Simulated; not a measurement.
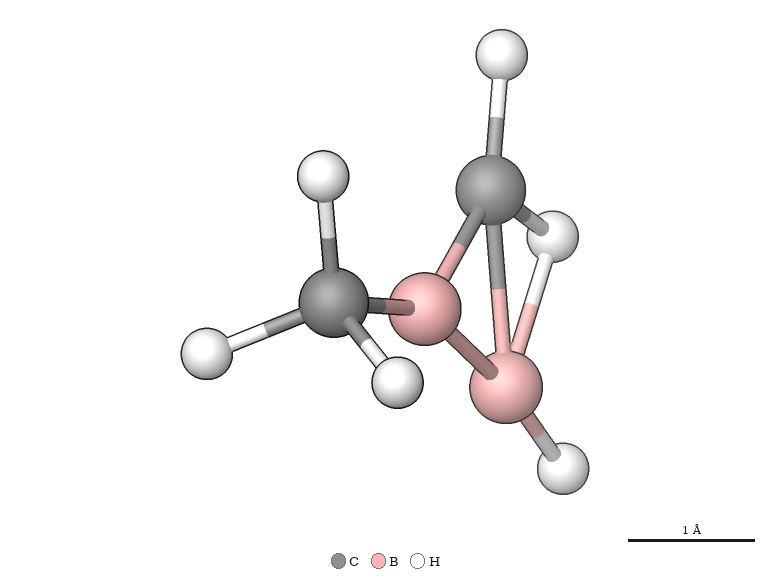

Computed geometry: PBE0-D4/def2-TZVP optimisation. No frequency run is at hand to confirm it as a minimum.

Q: Give the formula.

A: C₂H₆B₂, 10 atoms: 2 carbon, 6 hydrogen and 2 boron.

Q: How many bonds of each kind are drawn?

A: 5 C–H, 3 C–B, 2 B–H, 1 B–B. Sticks follow a distance rule.

Time and hardware: the PBE0-D4/def2-TZVP run behind this (10 atoms in its input) needed 22 s (wall time) on 2 threads of Arm Neoverse V1. The host was shared, so the time is rough. The program was a development build.
